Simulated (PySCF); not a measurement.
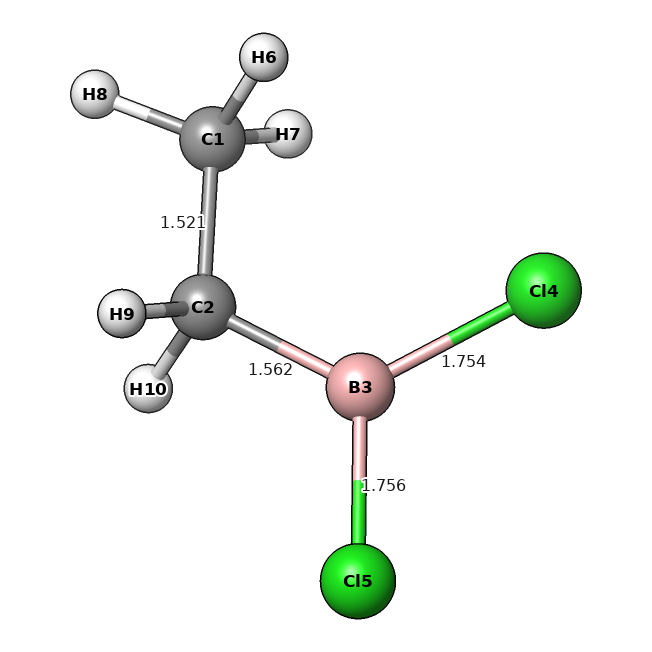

The numbers beside the sticks are distances in Å. Sticks don't show bond order. The geometry was computed by an optimisation with PBE0-D3(BJ)/def2-SVP. No frequency run is at hand to confirm it as a minimum.

Assign a bond order to each marked bond.

Answer. C1–C2 single; C2–B3 single; B3–Cl4 single; B3–Cl5 single.

Write the SMILES.

Answer. CCB(Cl)Cl

Cost: the PBE0-D3(BJ)/def2-SVP geometry optimisation behind this (10 atoms in its input) took 16 s on one thread (processor not recorded).
